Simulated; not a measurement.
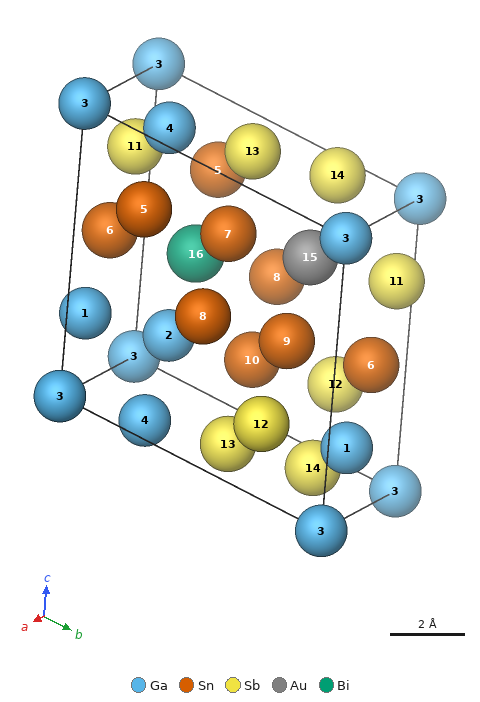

The input geometry (spheres-only view of the cell of the calculation, seen slightly off an axis; atoms are numbered from 1 in the order of the input). An atom can appear more than once, as a periodic image.

## Ga4Sn6BiSb4Au: geometry relaxation (part 1 of 3)

- system: Ga4Sn6BiSb4Au (16 atoms in the cell)
- method: DFT r2SCAN, scalar-relativistic, plane waves, PAW

The structure was built on a prototype by a generator; it need not be a known phase. The run did not end well. It belongs to a series of runs on one base structure; here: elements placed on the fcc lattice at random. Figures and captions count atoms from 1; the log counts them from 0 in places.

The input
```yaml
crystal:
  lattice:
    - [-4.69889818, 4.69889818, -4.69889818]
    - [4.69889818, 4.69889818, 4.69889818]
    - [4.69889818, -4.69889818, -4.69889818]
  atoms:
    - { symbol: Ga, position: [0.7457004779, 0.0015039495, 0.249249722] }
    - { symbol: Ga, position: [0.5034017647, 0.2519254267, 0.255606213] }
    - { symbol: Ga, position: [0.9992292942, 0.9996568115, 0.9993173055] }
    - { symbol: Ga, position: [0.747413365, 0.2530511207, 0.9986821772] }
    - { symbol: Sn, position: [0.0026480946, 0.2510639141, 0.7539311835] }
    - { symbol: Sn, position: [0.4967452002, 0.001141166, 0.4988924474] }
    - { symbol: Sn, position: [0.7461134308, 0.5015518631, 0.7508936255] }
    - { symbol: Sn, position: [0.0003971104, 0.5000398099, 0.5022663247] }
    - { symbol: Sn, position: [0.7513602399, 0.7503608799, 0.4995850701] }
    - { symbol: Sn, position: [0.2578947822, 0.501414141, 0.2543595806] }
    - { symbol: Sb, position: [0.2514704705, 0.0048656782, 0.7537209456] }
    - { symbol: Sb, position: [0.999943069, 0.7473324047, 0.2485899091] }
    - { symbol: Sb, position: [0.5000381029, 0.5013193233, 0.9992363002] }
    - { symbol: Sb, position: [0.2539636385, 0.7560156462, 0.0012610264] }
    - { symbol: Au, position: [0.4943825448, 0.7443416846, 0.7476532304] }
    - { symbol: Bi, position: [0.2497358135, 0.2594539461, 0.504697232] }
  symmetry: { detect: false }
basis:
  ecutwfc: 500
kpoints:
  mp_grid: { grid: [2, 2, 2], shift: [0.5, 0.5, 0.5] }
hamiltonian:
  xc: r2scan
scf:
  occupations: { method: gaussian, width: 0.1 }
  lower_state_search: "off"
output:
  forces: true
  stress: true
  eigenvalues: true
relax:
  adjacent_minimum: "off"
  f_tol: 0.04
  max_steps: 50
  cell: { stress_tol: 0.3 }
```

Run on 4 threads of Intel Xeon @ 2.50GHz (Skylake/Cascade Lake), 189 GiB of memory available, shared host.

Launched with:
```bash
dft run input.yaml --threads 4 --pin off --max-ram 9216MiB --backend cpu --events-out ev --progress --plain --runs-dir out
```

What the program printed
```
Engine: dft, x86_64-unknown-linux-gnu
Pseudopotentials: kind: paw
Pseudopotential: Ga, paw, valence charge 13, recommended cutoff 500 eV (meta_gga), Ga.paw
Pseudopotential: Sn, paw, valence charge 14, recommended cutoff 500 eV (meta_gga), Sn.paw
Pseudopotential: Sb, paw, valence charge 15, recommended cutoff 500 eV (meta_gga), Sb.paw
Pseudopotential: Au, paw, valence charge 19, recommended cutoff 500 eV (meta_gga), Au.paw
Pseudopotential: Bi, paw, valence charge 15, recommended cutoff 500 eV (meta_gga), Bi.paw
Functional definition: r2SCAN
  parameter k0 = 0.174
  parameter k1 = 0.065
  parameter a1 = 4.9479
  exchange = r2scan_x(k0 = k0, k1 = k1, a1 = a1)
  correlation = r2scan_c
Crystal: 16 atoms, lattice volume = 415.000 Å³
Basis set: ecut = 500 eV, 10473 PW (Γ), exchange–correlation on 240×240×240 points (64 copies of the dense FFT grid, shifted against one another)
Bands: 138, of which v1, the nominal top of the filled ones, is band 115 counted from 1 (114 counted from 0)
Symmetry: 1 space group operations
k-points: 4 of 8 (time reversal used)
Non-local potential: Ga, projectors of the file, l = 0: 2, l = 1: 2, l = 2: 3, l = 3: 1
Non-local potential: Sn, projectors of the file, l = 0: 2, l = 1: 2, l = 2: 2, l = 3: 2
Non-local potential: Sb, projectors of the file, l = 0: 2, l = 1: 2, l = 2: 2, l = 3: 2
Non-local potential: Au, projectors of the file, l = 0: 3, l = 1: 2, l = 2: 2, l = 3: 1
Non-local potential: Bi, projectors of the file, l = 0: 2, l = 1: 2, l = 2: 2, l = 3: 2
PAW form: soft (Blöchl's): semilocal exchange-correlation on the pseudo side does not see the compensation charge
PAW frozen core: Ga, regenerated for the run's functional (the file was generated under x = pbe(κ = 0.804, μ = 0.2195149727645171), c = pbe(β = 0.06672455060314922))
PAW frozen core: Sn, regenerated for the run's functional (the file was generated under x = pbe(κ = 0.804, μ = 0.2195149727645171), c = pbe(β = 0.06672455060314922))
PAW frozen core: Sb, regenerated for the run's functional (the file was generated under x = pbe(κ = 0.804, μ = 0.2195149727645171), c = pbe(β = 0.06672455060314922))
PAW frozen core: Au, regenerated for the run's functional (the file was generated under x = pbe(κ = 0.804, μ = 0.2195149727645171), c = pbe(β = 0.06672455060314922))
PAW frozen core: Bi, regenerated for the run's functional (the file was generated under x = pbe(κ = 0.804, μ = 0.2195149727645171), c = pbe(β = 0.06672455060314922))
PAW one-centre angular grid: Ga, 590 points (default); XC on 160 Gauss nodes
PAW one-centre angular grid: Sn, 590 points (default); XC on 249 of its mesh's 2787 points in the sphere
PAW one-centre angular grid: Sb, 590 points (default); XC on 160 Gauss nodes
PAW one-centre angular grid: Au, 590 points (default); XC on 160 Gauss nodes
PAW one-centre angular grid: Bi, 590 points (default); XC on 160 Gauss nodes
Initial density: superposition of atomic densities (neutral atoms: chi_scale 0, normalization atom), corrected by the library's trained network
Initial wavefunctions: pseudopotential atomic-orbital guess
Functional: x = r2scan, c = r2scan; τ floored in thin density (d = 2e-4 eV/Å³)
SCF iter   1: F=-102959.751731 eV  HF=-102960.019137 eV  |F-HF|=2.67e-1  |Δ(HF+E_count)|=         —  Δρ=7.77e-3  dr2=4.25e-1  dr2_τ=1.70e-2  ethr=1.77e-3  ⟨swp⟩=7.2  Hψ=2149  notcnv=0  defer=3
preconditioner: auto → Kerker (q_TF=auto, 2.473 Å⁻¹)  [metal: Δε(μ)=0.030 eV  Ē_g=16.592 eV  σ=0.100 eV  W_gap=0.17  n_scr=86 (ndim 8)  ℏωp=24.6 eV  f_vac=0.000  D(μ)=13.31/eV (n_scr^D=86)]
SCF iter   2: F=-102959.994171 eV  HF=-102960.057251 eV  |F-HF|=6.31e-2  |Δ(HF+E_count)|=   3.81e-2  Δρ=3.47e-3  dr2=1.11e-1  dr2_τ=3.58e-3  ethr=1.85e-4  ⟨swp⟩=2.0  Hψ=913  notcnv=0  defer=55
SCF iter   3: F=-102960.039501 eV  HF=-102960.056173 eV  |F-HF|=1.67e-2  |Δ(HF+E_count)|=   1.08e-3  Δρ=1.89e-3  dr2=3.31e-2  dr2_τ=2.78e-4  ethr=4.84e-5  ⟨swp⟩=2.0  Hψ=591  notcnv=0  defer=55
SCF iter   4: F=-102960.055586 eV  HF=-102960.056850 eV  |F-HF|=1.26e-3  |Δ(HF+E_count)|=   6.77e-4  Δρ=6.41e-4  dr2=4.83e-3  dr2_τ=2.09e-4  ethr=1.44e-5  ⟨swp⟩=2.0  Hψ=739  notcnv=0  defer=55
SCF iter   5: F=-102960.057745 eV  HF=-102960.057699 eV  |F-HF|=4.62e-5  |Δ(HF+E_count)|=   8.48e-4  Δρ=3.39e-4  dr2=8.45e-4  dr2_τ=1.04e-5  ethr=2.10e-6  ⟨swp⟩=2.0  Hψ=739  notcnv=0  defer=55
SCF iter   6: F=-102960.058081 eV  HF=-102960.058079 eV  |F-HF|=1.17e-6  |Δ(HF+E_count)|=   3.81e-4  Δρ=8.61e-5  dr2=4.44e-5  dr2_τ=1.34e-6  ethr=3.67e-7  ⟨swp⟩=2.2  Hψ=977  notcnv=0  defer=55
SCF iter   7: F=-102960.057784 eV  HF=-102960.057785 eV  |F-HF|=1.37e-6  |Δ(HF+E_count)|=   2.95e-4  Δρ=3.33e-5  dr2=6.34e-6  dr2_τ=2.54e-7  ethr=1.93e-8  ⟨swp⟩=2.0  Hψ=999  notcnv=0  defer=55
SCF iter   8: F=-102960.057785 eV  HF=-102960.057787 eV  |F-HF|=1.97e-6  |Δ(HF+E_count)|=   2.35e-6  Δρ=1.66e-5  dr2=1.35e-6  dr2_τ=1.45e-8  ethr=2.76e-9  ⟨swp⟩=2.0  Hψ=751  notcnv=0  defer=55
SCF iter   9: F=-102960.057787 eV  HF=-102960.057787 eV  |F-HF|=2.54e-7  |Δ(HF+E_count)|=   3.58e-7  Δρ=7.09e-6  dr2=3.15e-7  dr2_τ=1.16e-8  ethr=5.88e-10  ⟨swp⟩=2.0  Hψ=723  notcnv=0  defer=55
SCF iter  10: F=-102960.057787 eV  HF=-102960.057787 eV  |F-HF|=1.13e-8  |Δ(HF+E_count)|=   1.42e-8  Δρ=3.20e-6  dr2=8.63e-8  dr2_τ=3.20e-10  ethr=4.35e-11  ⟨swp⟩=11.5  Hψ=2867  notcnv=0
SCF 1 converged in 10 iterations: F = -102960.057787 eV  dr2 = 8.63e-8
  greatest PAW one-centre occupation: 1.003 electrons in one spin orbital (limit 2), on the Au atom at site 14 (counted from 0), in its partial waves of l = 0
relax step   1: F+E_penalty+E_count = -102960.05778693 eV  Δ(F+E_penalty+E_count) = +0.000e0 eV  max|allowed force component| = 8.450e-1 eV/Å  Δτ_max = 0.0000 Å  P = -1.887 GPa  Ω = 415.000 Å³  (10 SCF iters, dr2 threshold 1.00e-7 eV, accepted)
Crystal: 16 atoms, lattice volume = 395.727 Å³
Basis set: ecut = 500 eV, 10031 PW (Γ), exchange–correlation on 240×240×240 points (64 copies of the dense FFT grid, shifted against one another)
Initial density: handed on by an earlier stage of this run
Initial wavefunctions: those handed on with the density
iter 1 solved again at ethr=1.78e-4 eV; its pass at ethr=3.10e-3 eV (dr2=4.09e-1 eV) is discarded
SCF iter   1: F=-102960.354460 eV  HF=-102959.002894 eV  |F-HF|=1.35e0  |Δ(HF+E_count)|=         —  Δρ=7.00e-3  dr2=4.21e-1  dr2_τ=2.42e0  ethr=1.78e-4  ⟨swp⟩=2.8  Hψ=2717  notcnv=0
preconditioner: auto → Kerker (q_TF=auto, 2.492 Å⁻¹)  [metal: Δε(μ)=0.044 eV  Ē_g=16.705 eV  σ=0.100 eV  W_gap=0.23  n_scr=86 (ndim 8)  ℏωp=25.2 eV  f_vac=0.000  D(μ)=12.02/eV (n_scr^D=80)]
SCF iter   2: F=-102960.725342 eV  HF=-102960.775081 eV  |F-HF|=4.97e-2  |Δ(HF+E_count)|=    1.77e0  Δρ=4.26e-3  dr2=1.12e-1  dr2_τ=4.00e-3  ethr=1.78e-4  ⟨swp⟩=3.0  Hψ=1152  notcnv=0
SCF iter   3: F=-102960.764375 eV  HF=-102960.781000 eV  |F-HF|=1.66e-2  |Δ(HF+E_count)|=   5.92e-3  Δρ=2.35e-3  dr2=3.94e-2  dr2_τ=4.82e-4  ethr=4.85e-5  ⟨swp⟩=1.2  Hψ=611  notcnv=0
SCF iter   4: F=-102960.781659 eV  HF=-102960.784329 eV  |F-HF|=2.67e-3  |Δ(HF+E_count)|=   3.33e-3  Δρ=6.36e-4  dr2=2.59e-3  dr2_τ=1.25e-4  ethr=1.72e-5  ⟨swp⟩=2.0  Hψ=1022  notcnv=0
SCF iter   5: F=-102960.783242 eV  HF=-102960.783889 eV  |F-HF|=6.47e-4  |Δ(HF+E_count)|=   4.40e-4  Δρ=3.58e-4  dr2=1.03e-3  dr2_τ=1.62e-5  ethr=1.13e-6  ⟨swp⟩=2.0  Hψ=772  notcnv=0
SCF iter   6: F=-102960.783507 eV  HF=-102960.783607 eV  |F-HF|=1.00e-4  |Δ(HF+E_count)|=   2.82e-4  Δρ=1.63e-4  dr2=2.63e-4  dr2_τ=2.93e-6  ethr=4.48e-7  ⟨swp⟩=2.0  Hψ=721  notcnv=0
SCF iter   7: F=-102960.783619 eV  HF=-102960.783639 eV  |F-HF|=2.04e-5  |Δ(HF+E_count)|=   3.15e-5  Δρ=7.11e-5  dr2=4.41e-5  dr2_τ=4.64e-7  ethr=1.14e-7  ⟨swp⟩=2.0  Hψ=636  notcnv=0
SCF iter   8: F=-102960.783637 eV  HF=-102960.783641 eV  |F-HF|=3.72e-6  |Δ(HF+E_count)|=   1.92e-6  Δρ=2.70e-5  dr2=6.89e-6  dr2_τ=6.58e-8  ethr=1.92e-8  ⟨swp⟩=2.0  Hψ=637  notcnv=0
SCF iter   9: F=-102960.783640 eV  HF=-102960.783641 eV  |F-HF|=8.07e-7  |Δ(HF+E_count)|=   3.95e-8  Δρ=1.08e-5  dr2=1.04e-6  dr2_τ=2.19e-8  ethr=6.96e-10  ⟨swp⟩=11.0  Hψ=2984  notcnv=0
SCF 2 converged in 9 iterations: F = -102960.783640 eV  dr2 = 1.04e-6
relax step   2: F+E_penalty+E_count = -102960.78364004 eV  Δ(F+E_penalty+E_count) = -7.259e-1 eV  max|allowed force component| = 4.965e-1 eV/Å  Δτ_max = 0.1950 Å  P = +0.487 GPa  Ω = 395.727 Å³  energy of the carried Pulay correction = +2.522e-3 eV  (9 SCF iters, dr2 threshold 1.60e-6 eV, accepted)
[... from here on the SCF iterations and repeated set-up lines of each step are left out, up to the last step ...]
SCF 3 converged in 10 iterations: F = -102961.101434 eV  dr2 = 2.31e-7
relax step   3: F+E_penalty+E_count = -102961.10143422 eV  Δ(F+E_penalty+E_count) = -3.178e-1 eV  max|allowed force component| = 8.190e-1 eV/Å  Δτ_max = 0.1916 Å  P = +1.458 GPa  Ω = 393.641 Å³  energy of the carried Pulay correction = +2.802e-3 eV  (10 SCF iters, dr2 threshold 1.60e-6 eV, accepted)
SCF 4 converged in 9 iterations: F = -102961.387098 eV  dr2 = 3.43e-7
relax step   4: F+E_penalty+E_count = -102961.38709773 eV  Δ(F+E_penalty+E_count) = -2.857e-1 eV  max|allowed force component| = 2.371e-1 eV/Å  Δτ_max = 0.1528 Å  P = +0.573 GPa  Ω = 401.605 Å³  energy of the carried Pulay correction = +1.740e-3 eV  (9 SCF iters, dr2 threshold 1.60e-6 eV, accepted)
SCF 5 converged in 10 iterations: F = -102961.536287 eV  dr2 = 2.34e-7
relax step   5: F+E_penalty+E_count = -102961.53628711 eV  Δ(F+E_penalty+E_count) = -1.492e-1 eV  max|allowed force component| = 1.718e-1 eV/Å  Δτ_max = 0.2000 Å  P = +0.001 GPa  Ω = 407.567 Å³  energy of the carried Pulay correction = +9.585e-4 eV  (10 SCF iters, dr2 threshold 1.60e-6 eV, accepted)
SCF 6 converged in 7 iterations: F = -102961.602767 eV  dr2 = 1.45e-6
relax step   6: F+E_penalty+E_count = -102961.60276663 eV  Δ(F+E_penalty+E_count) = -6.648e-2 eV  max|allowed force component| = 1.724e-1 eV/Å  Δτ_max = 0.1951 Å  P = +0.007 GPa  Ω = 410.144 Å³  energy of the carried Pulay correction = +6.243e-4 eV  (7 SCF iters, dr2 threshold 1.60e-6 eV, accepted)
SCF 7 converged in 8 iterations: F = -102961.692413 eV  dr2 = 1.07e-6
relax step   7: F+E_penalty+E_count = -102961.69241273 eV  Δ(F+E_penalty+E_count) = -8.965e-2 eV  max|allowed force component| = 1.989e-1 eV/Å  Δτ_max = 0.2000 Å  P = +0.238 GPa  Ω = 409.637 Å³  energy of the carried Pulay correction = +6.898e-4 eV  (8 SCF iters, dr2 threshold 1.60e-6 eV, accepted)
SCF 8 converged in 9 iterations: F = -102961.754594 eV  dr2 = 1.43e-7
relax step   8: F+E_penalty+E_count = -102961.75459404 eV  Δ(F+E_penalty+E_count) = -6.218e-2 eV  max|allowed force component| = 2.702e-1 eV/Å  Δτ_max = 0.1954 Å  P = +0.333 GPa  Ω = 412.142 Å³  energy of the carried Pulay correction = +3.665e-4 eV  (9 SCF iters, dr2 threshold 1.60e-6 eV, accepted)
SCF 9 converged in 8 iterations: F = -102961.798653 eV  dr2 = 5.88e-7
relax step   9: F+E_penalty+E_count = -102961.79865283 eV  Δ(F+E_penalty+E_count) = -4.406e-2 eV  max|allowed force component| = 1.664e-1 eV/Å  Δτ_max = 0.1142 Å  P = -0.044 GPa  Ω = 416.204 Å³  energy of the carried Pulay correction = -1.537e-4 eV  (8 SCF iters, dr2 threshold 1.60e-6 eV, accepted)
SCF 10 converged in 9 iterations: F = -102961.891359 eV  dr2 = 6.43e-7
relax step  10: F+E_penalty+E_count = -102961.89135865 eV  Δ(F+E_penalty+E_count) = -9.271e-2 eV  max|allowed force component| = 1.663e-1 eV/Å  Δτ_max = 0.2000 Å  P = +0.143 GPa  Ω = 414.305 Å³  energy of the carried Pulay correction = +8.888e-5 eV  (9 SCF iters, dr2 threshold 1.60e-6 eV, accepted)
SCF 11 converged in 8 iterations: F = -102961.953113 eV  dr2 = 6.69e-7
relax step  11: F+E_penalty+E_count = -102961.95311344 eV  Δ(F+E_penalty+E_count) = -6.175e-2 eV  max|allowed force component| = 3.432e-1 eV/Å  Δτ_max = 0.1952 Å  P = +0.407 GPa  Ω = 415.152 Å³  energy of the carried Pulay correction = -1.945e-5 eV  (8 SCF iters, dr2 threshold 1.60e-6 eV, accepted)
SCF 12 converged in 8 iterations: F = -102962.042541 eV  dr2 = 2.08e-7
relax step  12: F+E_penalty+E_count = -102962.04254142 eV  Δ(F+E_penalty+E_count) = -8.943e-2 eV  max|allowed force component| = 2.299e-1 eV/Å  Δτ_max = 0.1191 Å  P = -0.190 GPa  Ω = 419.681 Å³  energy of the carried Pulay correction = -5.948e-4 eV  (8 SCF iters, dr2 threshold 1.60e-6 eV, accepted)
SCF 13 converged in 8 iterations: F = -102962.131982 eV  dr2 = 1.37e-6
relax step  13: F+E_penalty+E_count = -102962.13198208 eV  Δ(F+E_penalty+E_count) = -8.944e-2 eV  max|allowed force component| = 1.741e-1 eV/Å  Δτ_max = 0.2000 Å  P = +0.111 GPa  Ω = 418.239 Å³  energy of the carried Pulay correction = -4.123e-4 eV  (8 SCF iters, dr2 threshold 1.60e-6 eV, accepted)
SCF 14 converged in 8 iterations: F = -102962.188761 eV  dr2 = 9.63e-7
relax step  14: F+E_penalty+E_count = -102962.18876131 eV  Δ(F+E_penalty+E_count) = -5.678e-2 eV  max|allowed force component| = 1.558e-1 eV/Å  Δτ_max = 0.1810 Å  P = +0.250 GPa  Ω = 419.422 Å³  energy of the carried Pulay correction = -5.622e-4 eV  (8 SCF iters, dr2 threshold 1.60e-6 eV, accepted)
SCF 15 converged in 8 iterations: F = -102962.268692 eV  dr2 = 1.33e-6
relax step  15: F+E_penalty+E_count = -102962.26869241 eV  Δ(F+E_penalty+E_count) = -7.993e-2 eV  max|allowed force component| = 3.011e-1 eV/Å  Δτ_max = 0.1950 Å  P = +0.227 GPa  Ω = 421.384 Å³  energy of the carried Pulay correction = -8.097e-4 eV  (8 SCF iters, dr2 threshold 1.52e-6 eV, accepted)
SCF 16 converged in 8 iterations: F = -102962.333196 eV  dr2 = 1.08e-6
```

The r2SCAN cell relaxation behind this (16 atoms in its input) was stopped at its time limit after 19 min of wall time on 4 threads of Intel Xeon at 2.5 GHz (Skylake/Cascade Lake). The machine was shared, so the time is rough. The program was a development build.
